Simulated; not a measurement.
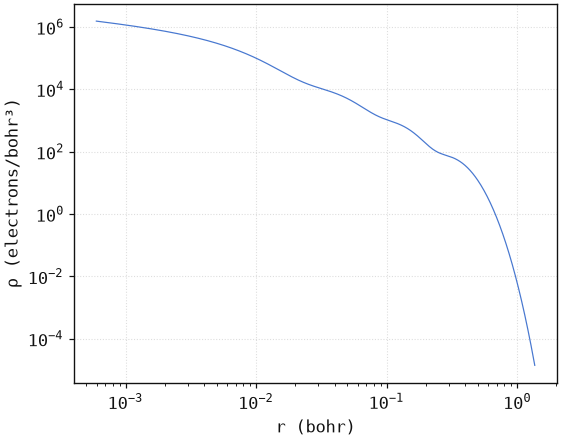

System: Po³³⁺ (Z = 84, 51 electrons), configuration [Kr] 4d10 4f5 (4f5/2: 5). Method: Dirac Kohn-Sham, PBE, spin-unpolarised, spherical densities, point nucleus; computed with the in-house radial solver.

The plot shows the electron density ρ(r) on a logarithmic scale.

Read the plot.

The density falls from 1.5×10⁶ electrons/bohr³ at the inner end (r = 0.00060 bohr) to 0.001 at r = 1.11 bohr, a common measure of the size of an atom or ion. The steps in the slope mark the shells; the radial density has its minima at 0.021, 0.085 and 0.25 bohr.

Timing: the run behind this needed 0.12 s (wall time) on one thread (processor not recorded).
